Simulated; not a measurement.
# Geometry relaxation of CH₇NO₂Si (part 2 of 2)

CH₇NO₂Si; RKS PBE0-D4/def2-SVP. The input holds or restrains some coordinates.

Geometry of the input (Å):
```
H  1.7137  0.1395  -0.4984
Si 0.7343  -0.9810  0.5807
C  -0.7650  -0.0049  0.0215
N  -1.9480  -0.5823  -0.1903
O  -0.6695  1.2153  -0.4452
H  0.3379  1.4414  -0.6028
O  1.8172  1.2946  -0.8890
H  1.0448  -0.3719  1.8803
H  0.1981  -2.3148  0.8766
H  -2.6773  -0.0911  -0.6870
H  -2.1391  -1.4910  0.1892
H  2.3528  1.7461  -0.2358
```

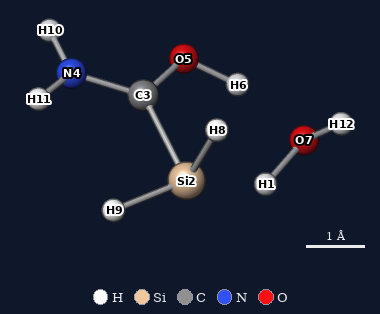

The geometry at step 5 of the log (ball-and-stick view, seen at a tilt; atoms are numbered from 1 in the order of the input).

```
  distance O 4 - H 5 held at 1.044420 Å   reaction = +1.0546e-2 eV/Å
  distance H 0 - O 6 held at 1.223739 Å   reaction = +1.7661e0 eV/Å
  distance H 0 - Si 1 held at 1.838260 Å   reaction = -2.9092e-1 eV/Å
  distance H 5 - O 6 held at 1.513866 Å   reaction = +4.5264e-1 eV/Å
1176 factors; integrals over basis functions are off by at most 4.5e-4 eV
mean field -14593.25632113 eV, -536.2922781369 hartree, gradient 1.6e-5 eV, S^2 0.000000; 1 other end points of the search recorded, 0 dependent functions left out
the calculation of the forces begins
reference -14593.25634749 eV, -536.2922791057 hartree; 25, 25 occupied and 84, 84 virtual orbitals, 1176 factors
Total energy: -14593.45831803 eV, -536.2997013862 hartree
Atom 0 at     1.844362     0.160041    -0.516226 Å, force     0.169421     1.880953    -0.644048 eV/Å
Atom 1 at     0.839774    -0.988508     0.508877 Å, force    -0.153059    -0.180645     0.167067 eV/Å
Atom 2 at    -0.748177    -0.031313    -0.106462 Å, force    -0.011370     0.023332     0.001512 eV/Å
Atom 3 at    -1.960667    -0.557260    -0.100121 Å, force     0.013982    -0.016684    -0.024339 eV/Å
Atom 4 at    -0.661088     1.149979    -0.607287 Å, force     0.012153    -0.004022     0.006987 eV/Å
Atom 5 at     0.347640     1.404128    -0.700505 Å, force     0.440857    -0.029907    -0.049019 eV/Å
Atom 6 at     1.853092     1.338541    -0.845770 Å, force    -0.459692    -1.678256     0.529557 eV/Å
Atom 7 at     0.843497    -0.355622     1.886375 Å, force    -0.006102    -0.006528     0.003221 eV/Å
Atom 8 at     0.179468    -2.326261     0.786842 Å, force    -0.000270     0.002304    -0.001074 eV/Å
Atom 9 at    -2.744853    -0.057540    -0.511568 Å, force     0.000090     0.000436     0.012805 eV/Å
Atom 10 at    -2.106253    -1.474134     0.300785 Å, force    -0.003120     0.008723     0.005718 eV/Å
Atom 11 at     2.313106     1.737848    -0.095140 Å, force    -0.002890     0.000295    -0.008387 eV/Å
Dipole moment:    -0.828345    -0.056841     0.147808 e Å
```

### Trajectory as extended XYZ (Å, eV, eV/Å), 8 frames, from step=1 to step=8
```
12
Properties=species:S:1:pos:R:3:forces:R:3 step=1 energy=-14593.29375
H     1.7137    0.1395   -0.4984    0.5217   1.8310  -0.8182
Si    0.7343   -0.9810    0.5807    0.9672  -0.0363  -0.3462
C    -0.7650   -0.0049    0.0215   -0.8766   0.8068  -0.9895
N    -1.9480   -0.5823   -0.1903    0.4446   0.4613   0.2661
O    -0.6695    1.2153   -0.4452   -0.0996  -0.8408   0.3950
H     0.3379    1.4414   -0.6028    0.3898  -0.0668   0.0284
O     1.8172    1.2946   -0.8890   -0.9655  -1.6918   0.2622
H     1.0448   -0.3719    1.8803   -0.0023   0.3020   0.6720
H     0.1981   -2.3148    0.8766   -0.4119  -0.6139   0.1584
H    -2.6773   -0.0911   -0.6870   -0.1739   0.1587  -0.1661
H    -2.1391   -1.4910    0.1892   -0.0665  -0.3352   0.1569
H     2.3528    1.7461   -0.2358    0.2730   0.0250   0.3811
12
Properties=species:S:1:pos:R:3:forces:R:3 step=2 energy=-14593.39764
H     1.7556    0.1203   -0.5729    0.3283   1.9366  -0.4716
Si    0.7887   -0.9604    0.5568    0.4897  -0.4811  -0.0440
C    -0.7503   -0.0291   -0.0480   -0.9195   0.7478  -0.0249
N    -1.9553   -0.5819   -0.1754    0.4309   0.1423   0.0398
O    -0.6785    1.2046   -0.4498    0.0504  -0.5411  -0.0479
H     0.3278    1.4497   -0.5847    0.3803  -0.0938  -0.0518
O     1.8071    1.3058   -0.8722   -0.4838  -1.4628   0.4481
H     0.9991   -0.3240    1.8992   -0.1144   0.1265   0.1145
H     0.1833   -2.2950    0.8718   -0.1295  -0.1893   0.0702
H    -2.7014   -0.0860   -0.6525   -0.0337   0.0663   0.0182
H    -2.1336   -1.4996    0.2053    0.0216  -0.0895  -0.0150
H     2.3575    1.6954   -0.1778   -0.0203  -0.1619  -0.0354
12
Properties=species:S:1:pos:R:3:forces:R:3 step=3 energy=-14593.43861
H     1.8048    0.1337   -0.5705    0.1442   1.9959  -0.5551
Si    0.8259   -0.9754    0.5208   -0.1093  -0.3541   0.3990
C    -0.7571   -0.0282   -0.0512   -0.4127   0.2493  -0.2730
N    -1.9622   -0.5776   -0.1515    0.2207   0.0145   0.1029
O    -0.6794    1.1851   -0.4890    0.0891  -0.2059   0.0435
H     0.3296    1.4336   -0.5937    0.3405  -0.0434  -0.1084
O     1.8153    1.3221   -0.8621   -0.2205  -1.5625   0.6815
H     0.9342   -0.2991    1.8809   -0.0205  -0.0891  -0.1162
H     0.1710   -2.3074    0.8579    0.0575   0.0760  -0.0034
H    -2.7190   -0.0789   -0.6147    0.0403  -0.0008   0.0873
H    -2.1301   -1.5023    0.2262    0.0365   0.0617  -0.0590
H     2.3667    1.6943   -0.1534   -0.1656  -0.1415  -0.1990
12
Properties=species:S:1:pos:R:3:forces:R:3 step=4 energy=-14593.44955
H     1.8080    0.1506   -0.5486    0.2164   1.9516  -0.6638
Si    0.8345   -0.9917    0.5129   -0.2156  -0.1947   0.3388
C    -0.7548   -0.0315   -0.0780   -0.1905   0.0694  -0.0433
N    -1.9628   -0.5716   -0.1428    0.0839   0.0006   0.0305
O    -0.6746    1.1763   -0.5207    0.1053  -0.1164   0.0040
H     0.3344    1.4266   -0.6214    0.3661  -0.0115  -0.0926
O     1.8263    1.3337   -0.8609   -0.3526  -1.6945   0.6719
H     0.9064   -0.3196    1.8765   -0.0147  -0.0415  -0.0954
H     0.1773   -2.3180    0.8691    0.0364   0.0715  -0.0754
H    -2.7334   -0.0609   -0.5696    0.0489  -0.0311   0.0586
H    -2.1212   -1.5009    0.2262    0.0169   0.0544  -0.0257
H     2.3599    1.7070   -0.1427   -0.1006  -0.0577  -0.1076
12
Properties=species:S:1:pos:R:3:forces:R:3 step=5 energy=-14593.44625 accepted=F
H     1.8709    0.1701   -0.5002    0.1478   1.8304  -0.6483
Si    0.8322   -0.9880    0.4791    0.0444  -0.2550   0.2391
C    -0.7468   -0.0392   -0.1378    0.1428  -0.2478   0.1422
N    -1.9602   -0.5493   -0.0865   -0.0833  -0.1528   0.0521
O    -0.6420    1.1201   -0.6610   -0.0696   0.5023  -0.1932
H     0.3682    1.3736   -0.7377    0.5016   0.0125  -0.1050
O     1.8791    1.3485   -0.8303   -0.5827  -1.7293   0.4225
H     0.7914   -0.3629    1.8576    0.0252   0.0175   0.0572
H     0.1909   -2.3311    0.7513   -0.0509  -0.0624  -0.0043
H    -2.7590   -0.0502   -0.4649   -0.0619   0.0269  -0.0206
H    -2.0860   -1.4416    0.3718   -0.1091  -0.0222  -0.0454
H     2.2613    1.7499   -0.0417    0.0957   0.0798   0.1036
12
Properties=species:S:1:pos:R:3:forces:R:3 step=6 energy=-14593.45776
H     1.8381    0.1572   -0.5277    0.1863   1.8912  -0.6275
Si    0.8386   -0.9877    0.5065   -0.1737  -0.1819   0.1878
C    -0.7510   -0.0307   -0.1049    0.0227  -0.0154  -0.0139
N    -1.9614   -0.5619   -0.1123    0.0231   0.0110   0.0141
O    -0.6612    1.1538   -0.5966   -0.0124   0.0148   0.0004
H     0.3481    1.4056   -0.6894    0.4364  -0.0206  -0.0591
O     1.8523    1.3386   -0.8466   -0.4469  -1.6716   0.5736
H     0.8553   -0.3417    1.8791   -0.0064  -0.0183  -0.0125
H     0.1800   -2.3233    0.8018    0.0034   0.0136  -0.0075
H    -2.7485   -0.0570   -0.5125    0.0155  -0.0183   0.0075
H    -2.1041   -1.4782    0.2912   -0.0233   0.0122  -0.0049
H     2.3136    1.7252   -0.0887   -0.0248  -0.0167  -0.0580
12
Properties=species:S:1:pos:R:3:forces:R:3 step=7 energy=-14593.45755 accepted=F
H     1.8439    0.1612   -0.5215    0.1750   1.8892  -0.6284
Si    0.8404   -0.9884    0.5035   -0.1598  -0.1871   0.2019
C    -0.7478   -0.0315   -0.1094   -0.0095  -0.0179   0.0284
N    -1.9589   -0.5614   -0.1069    0.0212   0.0615  -0.0197
O    -0.6603    1.1501   -0.6085   -0.0010  -0.0060  -0.0239
H     0.3487    1.4036   -0.7008    0.4440  -0.0204  -0.0565
O     1.8545    1.3417   -0.8440   -0.4586  -1.6805   0.5392
H     0.8407   -0.3579    1.8830    0.0080  -0.0056  -0.0077
H     0.1840   -2.3279    0.7833   -0.0025   0.0070  -0.0093
H    -2.7425   -0.0620   -0.5200   -0.0102   0.0009   0.0285
H    -2.1107   -1.4616    0.3263    0.0014  -0.0385  -0.0241
H     2.3080    1.7339   -0.0852   -0.0081  -0.0027  -0.0285
12
Properties=species:S:1:pos:R:3:forces:R:3 step=8 energy=-14593.45829
H     1.8444    0.1600   -0.5162    0.1694   1.8810  -0.6440
Si    0.8398   -0.9885    0.5089   -0.1531  -0.1806   0.1671
C    -0.7482   -0.0313   -0.1065   -0.0114   0.0233   0.0015
N    -1.9607   -0.5573   -0.1001    0.0140  -0.0167  -0.0243
O    -0.6611    1.1500   -0.6073    0.0122  -0.0040   0.0070
H     0.3476    1.4041   -0.7005    0.4409  -0.0299  -0.0490
O     1.8531    1.3385   -0.8458   -0.4597  -1.6783   0.5296
H     0.8435   -0.3556    1.8864   -0.0061  -0.0065   0.0032
H     0.1795   -2.3263    0.7868   -0.0003   0.0023  -0.0011
H    -2.7449   -0.0575   -0.5116    0.0001   0.0004   0.0128
H    -2.1063   -1.4741    0.3008   -0.0031   0.0087   0.0057
H     2.3131    1.7378   -0.0951   -0.0029   0.0003  -0.0084
```

### Key numbers

```tsv
quantity	value
outcome	converged under the restraints of the input
total energy	−14593.4583 eV
mean-field energy	−14593.2563 eV
dispersion energy	−0.2020 eV
SCF solution under orbital rotations	stable
largest force (length of the vector) at the end, held atoms and coordinates included	1.995 eV/Å
dipole moment	4.05 D
hardware	8 threads of Arm Neoverse V1, 23 GiB of memory available, shared host
wall time	10 s (CPU time 59 s)
peak memory	0.25 GiB
```
